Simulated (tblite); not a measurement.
# Geometry relaxation of CH3FMoS2 (part 1 of 2)

- system: CH3FMoS2, SMILES [CH3][Mo]([F])(=[S])=[S]
- method: GFN2-xTB, R-SCC (tblite 0.8.0)

The geometry comes from this level: PBE0-D4/def2-TZVP.

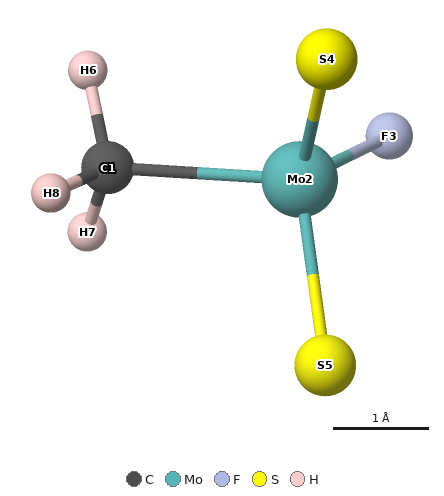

Figure 1. The starting structure (ball-and-stick view, seen at a tilt; atoms are numbered from 1 in the order of the input). Sticks mark near contacts. Bond lengths as drawn: C–H 1.09 Å, C–Mo 2.08 Å, F–Mo 1.84 Å and Mo–S 2.09 Å.

**Key numbers**

| quantity | value |
| --- | --- |
| outcome | converged |
| total energy | −17.083600 hartree |
| basis functions | 38 |
| largest force | 0.001 eV/Å |
| HOMO | −11.04 eV |
| LUMO | −9.37 eV |
| dipole moment | 4.43 D |
| hardware | 1 thread of Intel Xeon @ 2.50GHz (Skylake/Cascade Lake), 189 GiB of memory available, shared host |
| wall time | 2.1 s |
| peak memory | 0.082 GiB |

**The input (job.py)**
```python
import json
import numpy as np
from tblite.interface import Calculator
from tblite.interface import symbols_to_numbers
from scipy.optimize import minimize

symbols = list(map(str, np.loadtxt("molecule.xyz", skiprows=2, usecols=0, dtype=str, ndmin=1)))
numbers = np.array(symbols_to_numbers(symbols))
positions = np.loadtxt("molecule.xyz", skiprows=2, usecols=(1, 2, 3), ndmin=2) / 0.5291772

xtb = Calculator("GFN2-xTB", numbers, positions, charge=0, uhf=0)
xtb.set("verbosity", 0)
xtb.set("accuracy", 0.01)
last, frames, energies, grads = [None], [], [], []

def fun(x):
    xtb.update(x.reshape(-1, 3))
    last[0] = xtb.singlepoint(last[0])
    return float(last[0].get('energy')), last[0].get('gradient').ravel()

def show(x):
    e, g = fun(x)
    frames.append(x.reshape(-1, 3).tolist())
    energies.append(e)
    grads.append(g.reshape(-1, 3).tolist())
    print(f"{len(energies) - 1:4d} {e:16.9f} {np.abs(g).max():12.3e} {np.linalg.norm(g):12.3e}")

print("step      energy/Eh       max grad     grad norm")
show(positions.ravel())
opt = minimize(fun, positions.ravel(), jac=True, method="BFGS", callback=show, options={"gtol": 3e-05, "maxiter": 500})
print("converged:", opt.success, "-", opt.message)
fun(opt.x)
res = last[0]
final = opt.x.reshape(-1, 3)
print("final geometry (angstrom)")
for s, p in zip(symbols, final * 0.529177210903):
    print(f"{s:<2} {p[0]:12.6f} {p[1]:12.6f} {p[2]:12.6f}")
print(f"total energy: {res.get('energy') * 27.211386:.8f} eV")
eps = np.atleast_2d(res.get("orbital-energies")) * 27.211386
occ = np.atleast_2d(res.get("orbital-occupations"))
filled = occ.sum(axis=0) if eps.shape[0] == 1 else occ[0]
homo = np.nonzero(filled > 0.5)[0].max()
print(f"HOMO {eps[0, homo]:.4f} eV")
if homo + 1 < eps.shape[1]:
    print(f"LUMO {eps[0, homo + 1]:.4f} eV, gap {eps[0, homo + 1] - eps[0, homo]:.4f} eV")
mu = res.get("dipole") * 2.541746
print(f"Dipole moment: {np.linalg.norm(mu):.4f} D, components " + " ".join(f"{c:.4f}" for c in mu))
q = res.get("charges")
print("Charges:", " ".join(f"{s}{i + 1}={c:+.4f}" for i, (s, c) in enumerate(zip(symbols, q))))
out = {k: np.asarray(res.get(k)).tolist() for k in ("energy", "gradient", "charges", "dipole", "orbital-energies", "orbital-occupations")}
out.update(symbols=symbols, positions=(positions * 0.529177210903).tolist(), final=final.tolist(), frames=frames, step_energies=energies, grads=grads, success=bool(opt.success))
json.dump(out, open("results.json", "w"))
```

**File molecule.xyz**
```
8
start geometry
C     -0.930000    -0.064400     0.581600
Mo     0.865600    -0.032700    -0.468100
F      1.984100    -1.356000     0.144900
S      0.280900    -0.255700    -2.461800
S      1.582500     1.907200    -0.169500
H     -1.378500    -1.050600     0.425500
H     -0.688000     0.086600     1.638400
H     -1.624600     0.708400     0.252900
```

Launched with:
```bash
python job.py
```

**What the program printed**
```
step      energy/Eh       max grad     grad norm
   0    -17.077573530    3.459e-02    6.771e-02
   1    -17.080904537    1.891e-02    3.347e-02
   2    -17.082299207    1.053e-02    1.687e-02
   3    -17.082669406    9.629e-03    1.587e-02
   4    -17.083185833    7.327e-03    1.293e-02
   5    -17.083421256    3.890e-03    7.424e-03
   6    -17.083481853    2.159e-03    4.094e-03
   7    -17.083503749    1.247e-03    3.094e-03
   8    -17.083519052    1.141e-03    2.523e-03
   9    -17.083528731    1.185e-03    2.099e-03
  10    -17.083535964    1.053e-03    2.068e-03
  11    -17.083544896    9.601e-04    2.420e-03
  12    -17.083557430    1.223e-03    2.775e-03
  13    -17.083570007    1.312e-03    2.385e-03
  14    -17.083576959    8.415e-04    1.384e-03
  15    -17.083579284    3.910e-04    8.946e-04
  16    -17.083580491    3.260e-04    8.324e-04
  17    -17.083581877    3.981e-04    8.690e-04
  18    -17.083583316    5.014e-04    8.820e-04
  19    -17.083584684    4.369e-04    8.750e-04
  20    -17.083586103    3.878e-04    9.361e-04
  21    -17.083587966    4.254e-04    1.090e-03
  22    -17.083590405    4.762e-04    1.205e-03
  23    -17.083592807    4.857e-04    1.052e-03
  24    -17.083594283    2.783e-04    7.002e-04
  25    -17.083594948    2.104e-04    5.341e-04
  26    -17.083595440    1.988e-04    5.624e-04
  27    -17.083596171    2.975e-04    6.884e-04
  28    -17.083597138    3.364e-04    7.592e-04
  29    -17.083598040    2.496e-04    6.378e-04
  30    -17.083598598    2.301e-04    4.791e-04
  31    -17.083598976    2.246e-04    4.626e-04
  32    -17.083599411    2.172e-04    5.246e-04
  33    -17.083599922    2.158e-04    5.128e-04
  34    -17.083600269    1.233e-04    3.077e-04
  35    -17.083600365    4.160e-05    8.920e-05
  36    -17.083600375    9.372e-06    2.331e-05
converged: True - Optimization terminated successfully.
final geometry (angstrom)
C     -0.909693    -0.070370     0.575842
Mo     0.938060    -0.047746    -0.495096
F      1.931162    -1.365004     0.183507
S      0.277338    -0.246035    -2.524066
S      1.607921     1.963665    -0.181856
H     -1.394332    -1.052962     0.449615
H     -0.710889     0.073705     1.651079
H     -1.647566     0.687549     0.284874
total energy: -464.86844407 eV
HOMO -11.0419 eV
LUMO -9.3726 eV, gap 1.6692 eV
Dipole moment: 4.4259 D, components -1.7531 -2.4110 3.2715
Charges: C1=-0.1964 Mo2=+0.6615 F3=-0.2618 S4=-0.2478 S5=-0.2478 H6=+0.0940 H7=+0.0940 H8=+0.1042
```

**Trajectory as extended XYZ (Å, eV, eV/Å), 37 frames, from step=0 to step=36**
```
8
Properties=species:S:1:pos:R:3:forces:R:3 step=0 energy=-464.70445
C    -0.9300   -0.0644    0.5816    0.2187   0.1029  -0.2216
Mo    0.8656   -0.0327   -0.4681    1.2104  -1.7786   0.9884
F     1.9841   -1.3560    0.1449   -0.4181   0.3519  -0.0939
S     0.2809   -0.2557   -2.4618   -0.5573  -0.1605  -1.5714
S     1.5825    1.9072   -0.1695    0.4902   1.5796   0.2722
H    -1.3785   -1.0506    0.4255   -0.3305  -0.1557   0.1367
H    -0.6880    0.0866    1.6384   -0.2274   0.0117   0.3174
H    -1.6246    0.7084    0.2529   -0.3860   0.0488   0.1722
8
Properties=species:S:1:pos:R:3:forces:R:3 step=1 energy=-464.79509
C    -0.9277   -0.0633    0.5793    0.1545   0.0215  -0.1078
Mo    0.8781   -0.0510   -0.4579    0.9722  -0.7167   0.1235
F     1.9798   -1.3524    0.1439   -0.2300   0.1180   0.0198
S     0.2752   -0.2574   -2.4780   -0.2755  -0.0674  -0.6768
S     1.5875    1.9235   -0.1667    0.1851   0.6971   0.1340
H    -1.3819   -1.0522    0.4269   -0.2753  -0.0548   0.1455
H    -0.6903    0.0867    1.6417   -0.2422  -0.0022   0.2033
H    -1.6286    0.7089    0.2547   -0.2888   0.0045   0.1586
8
Properties=species:S:1:pos:R:3:forces:R:3 step=2 energy=-464.83304
C    -0.9245   -0.0628    0.5770    0.1002  -0.0368  -0.0215
Mo    0.8980   -0.0667   -0.4545    0.5416   0.1528  -0.4518
F     1.9749   -1.3497    0.1442   -0.0054  -0.1458   0.1410
S     0.2693   -0.2588   -2.4926   -0.0595  -0.0107  -0.0548
S     1.5916    1.9385   -0.1638   -0.0086   0.0728   0.0345
H    -1.3875   -1.0534    0.4298   -0.1915   0.0551   0.1437
H    -0.6952    0.0867    1.6459   -0.2358  -0.0191   0.0660
H    -1.6345    0.7090    0.2579   -0.1410  -0.0683   0.1429
8
Properties=species:S:1:pos:R:3:forces:R:3 step=3 energy=-464.84312
C    -0.9224   -0.0631    0.5761    0.0781  -0.0418  -0.0042
Mo    0.9099   -0.0693   -0.4587    0.3195   0.3325  -0.4951
F     1.9736   -1.3508    0.1460    0.0562  -0.2062   0.1630
S     0.2669   -0.2594   -2.4976   -0.0053   0.0024   0.0609
S     1.5928    1.9438   -0.1626   -0.0360  -0.0496   0.0066
H    -1.3914   -1.0531    0.4324   -0.1407   0.0898   0.1309
H    -0.6994    0.0864    1.6479   -0.2103  -0.0255   0.0090
H    -1.6378    0.7082    0.2605   -0.0614  -0.1015   0.1289
8
Properties=species:S:1:pos:R:3:forces:R:3 step=4 energy=-464.85717
C    -0.9182   -0.0641    0.5746    0.0351  -0.0344   0.0131
Mo    0.9312   -0.0683   -0.4718   -0.0044   0.3768  -0.3530
F     1.9725   -1.3556    0.1512    0.0829  -0.2027   0.1445
S     0.2632   -0.2602   -2.5044    0.0422   0.0158   0.1037
S     1.5941    1.9512   -0.1607   -0.0307  -0.1063  -0.0252
H    -1.3990   -1.0511    0.4381   -0.0478   0.1167   0.0927
H    -0.7087    0.0857    1.6506   -0.1385  -0.0323  -0.0654
H    -1.6433    0.7053    0.2663    0.0611  -0.1335   0.0897
8
Properties=species:S:1:pos:R:3:forces:R:3 step=5 energy=-464.86357
C    -0.9152   -0.0651    0.5739    0.0165  -0.0226   0.0122
Mo    0.9439   -0.0632   -0.4839   -0.1331   0.2000  -0.1133
F     1.9729   -1.3611    0.1561    0.0335  -0.1080   0.0832
S     0.2615   -0.2605   -2.5075    0.0368   0.0181   0.0245
S     1.5946    1.9546   -0.1598    0.0050  -0.0356  -0.0320
H    -1.4041   -1.0483    0.4427    0.0057   0.0933   0.0548
H    -0.7160    0.0848    1.6514   -0.0699  -0.0305  -0.0766
H    -1.6456    0.7017    0.2710    0.1054  -0.1148   0.0473
8
Properties=species:S:1:pos:R:3:forces:R:3 step=6 energy=-464.86522
C    -0.9142   -0.0657    0.5739    0.0307  -0.0185   0.0002
Mo    0.9456   -0.0594   -0.4884   -0.1110   0.0486   0.0170
F     1.9734   -1.3638    0.1584   -0.0154  -0.0327   0.0399
S     0.2615   -0.2604   -2.5080    0.0168   0.0156  -0.0449
S     1.5948    1.9550   -0.1600    0.0277   0.0329  -0.0262
H    -1.4054   -1.0465    0.4446    0.0081   0.0507   0.0358
H    -0.7188    0.0841    1.6507   -0.0378  -0.0240  -0.0435
H    -1.6449    0.6993    0.2728    0.0809  -0.0725   0.0218
8
Properties=species:S:1:pos:R:3:forces:R:3 step=7 energy=-464.86582
C    -0.9135   -0.0661    0.5739    0.0412  -0.0183  -0.0060
Mo    0.9442   -0.0575   -0.4893   -0.0631  -0.0169   0.0516
F     1.9733   -1.3650    0.1595   -0.0427   0.0063   0.0185
S     0.2619   -0.2601   -2.5085    0.0084   0.0147  -0.0641
S     1.5952    1.9553   -0.1605    0.0321   0.0532  -0.0230
H    -1.4055   -1.0453    0.4455   -0.0016   0.0146   0.0258
H    -0.7199    0.0837    1.6498   -0.0220  -0.0181  -0.0089
H    -1.6435    0.6977    0.2735    0.0475  -0.0355   0.0061
8
Properties=species:S:1:pos:R:3:forces:R:3 step=8 energy=-464.86624
C    -0.9125   -0.0666    0.5738    0.0376  -0.0182  -0.0041
Mo    0.9421   -0.0565   -0.4892   -0.0133  -0.0359   0.0412
F     1.9727   -1.3656    0.1605   -0.0587   0.0297   0.0056
S     0.2623   -0.2596   -2.5097    0.0100   0.0158  -0.0504
S     1.5959    1.9562   -0.1612    0.0256   0.0410  -0.0234
H    -1.4056   -1.0443    0.4465   -0.0105  -0.0175   0.0167
H    -0.7210    0.0831    1.6491   -0.0080  -0.0125   0.0222
H    -1.6419    0.6962    0.2740    0.0173  -0.0023  -0.0077
8
Properties=species:S:1:pos:R:3:forces:R:3 step=9 energy=-464.86650
C    -0.9113   -0.0673    0.5738    0.0185  -0.0168   0.0053
Mo    0.9407   -0.0561   -0.4887    0.0169  -0.0190   0.0082
F     1.9714   -1.3657    0.1613   -0.0609   0.0352   0.0016
S     0.2627   -0.2591   -2.5112    0.0178   0.0178  -0.0195
S     1.5967    1.9574   -0.1620    0.0143   0.0112  -0.0262
H    -1.4058   -1.0439    0.4474   -0.0121  -0.0340   0.0101
H    -0.7218    0.0825    1.6490    0.0023  -0.0094   0.0363
H    -1.6405    0.6951    0.2742    0.0033   0.0149  -0.0159
8
Properties=species:S:1:pos:R:3:forces:R:3 step=10 energy=-464.86670
C    -0.9102   -0.0680    0.5738   -0.0062  -0.0143   0.0171
Mo    0.9402   -0.0561   -0.4885    0.0274   0.0079  -0.0231
F     1.9696   -1.3654    0.1620   -0.0541   0.0295   0.0031
S     0.2632   -0.2585   -2.5125    0.0251   0.0193   0.0086
S     1.5975    1.9584   -0.1629    0.0043  -0.0160  -0.0285
H    -1.4062   -1.0440    0.4483   -0.0076  -0.0361   0.0059
H    -0.7226    0.0819    1.6494    0.0086  -0.0084   0.0353
H    -1.6395    0.6944    0.2743    0.0025   0.0181  -0.0184
8
Properties=species:S:1:pos:R:3:forces:R:3 step=11 energy=-464.86694
C    -0.9090   -0.0690    0.5741   -0.0351  -0.0105   0.0299
Mo    0.9399   -0.0558   -0.4886    0.0279   0.0355  -0.0494
F     1.9668   -1.3646    0.1630   -0.0404   0.0164   0.0076
S     0.2642   -0.2575   -2.5141    0.0298   0.0197   0.0313
S     1.5985    1.9594   -0.1644   -0.0041  -0.0375  -0.0291
H    -1.4068   -1.0446    0.4495    0.0014  -0.0294   0.0024
H    -0.7233    0.0811    1.6503    0.0136  -0.0084   0.0246
H    -1.6382    0.6938    0.2741    0.0070   0.0141  -0.0172
8
Properties=species:S:1:pos:R:3:forces:R:3 step=12 energy=-464.86728
C    -0.9077   -0.0707    0.5750   -0.0625  -0.0046   0.0399
Mo    0.9398   -0.0550   -0.4893    0.0200   0.0547  -0.0629
F     1.9619   -1.3632    0.1644   -0.0192  -0.0036   0.0144
S     0.2661   -0.2557   -2.5160    0.0285   0.0179   0.0418
S     1.6000    1.9604   -0.1671   -0.0096  -0.0460  -0.0259
H    -1.4077   -1.0459    0.4512    0.0137  -0.0155  -0.0011
H    -0.7242    0.0797    1.6521    0.0175  -0.0086   0.0059
H    -1.6362    0.6931    0.2736    0.0117   0.0056  -0.0120
8
Properties=species:S:1:pos:R:3:forces:R:3 step=13 energy=-464.86762
C    -0.9072   -0.0727    0.5765   -0.0675   0.0019   0.0366
Mo    0.9397   -0.0535   -0.4907    0.0068   0.0472  -0.0483
F     1.9562   -1.3616    0.1662    0.0011  -0.0216   0.0197
S     0.2687   -0.2534   -2.5176    0.0177   0.0135   0.0279
S     1.6016    1.9610   -0.1705   -0.0080  -0.0297  -0.0180
H    -1.4083   -1.0477    0.4531    0.0225  -0.0015  -0.0034
H    -0.7249    0.0781    1.6541    0.0182  -0.0081  -0.0107
H    -1.6338    0.6925    0.2728    0.0092  -0.0016  -0.0038
8
Properties=species:S:1:pos:R:3:forces:R:3 step=14 energy=-464.86781
C    -0.9077   -0.0738    0.5779   -0.0433   0.0054   0.0194
Mo    0.9396   -0.0522   -0.4919   -0.0021   0.0181  -0.0158
F     1.9527   -1.3607    0.1674    0.0078  -0.0256   0.0196
S     0.2704   -0.2519   -2.5182    0.0046   0.0092   0.0009
S     1.6024    1.9609   -0.1728   -0.0013  -0.0011  -0.0101
H    -1.4083   -1.0488    0.4541    0.0207   0.0020  -0.0035
H    -0.7249    0.0771    1.6552    0.0153  -0.0064  -0.0129
H    -1.6323    0.6923    0.2722   -0.0016  -0.0016   0.0023
8
Properties=species:S:1:pos:R:3:forces:R:3 step=15 energy=-464.86787
C    -0.9085   -0.0740    0.5785   -0.0167   0.0057   0.0041
Mo    0.9396   -0.0516   -0.4924   -0.0038  -0.0022   0.0044
F     1.9521   -1.3609    0.1678    0.0040  -0.0201   0.0166
S     0.2709   -0.2514   -2.5182   -0.0014   0.0073  -0.0135
S     1.6025    1.9608   -0.1734    0.0027   0.0137  -0.0069
H    -1.4080   -1.0492    0.4542    0.0143  -0.0017  -0.0028
H    -0.7245    0.0768    1.6553    0.0122  -0.0047  -0.0063
H    -1.6320    0.6923    0.2720   -0.0112   0.0021   0.0043
8
Properties=species:S:1:pos:R:3:forces:R:3 step=16 energy=-464.86791
C    -0.9092   -0.0738    0.5788    0.0014   0.0053  -0.0059
Mo    0.9396   -0.0515   -0.4925   -0.0033  -0.0102   0.0116
F     1.9522   -1.3613    0.1682   -0.0010  -0.0138   0.0135
S     0.2710   -0.2512   -2.5182   -0.0024   0.0069  -0.0156
S     1.6025    1.9608   -0.1736    0.0033   0.0158  -0.0062
H    -1.4076   -1.0493    0.4541    0.0089  -0.0052  -0.0023
H    -0.7242    0.0767    1.6552    0.0099  -0.0032  -0.0005
H    -1.6322    0.6924    0.2720   -0.0168   0.0044   0.0053
```
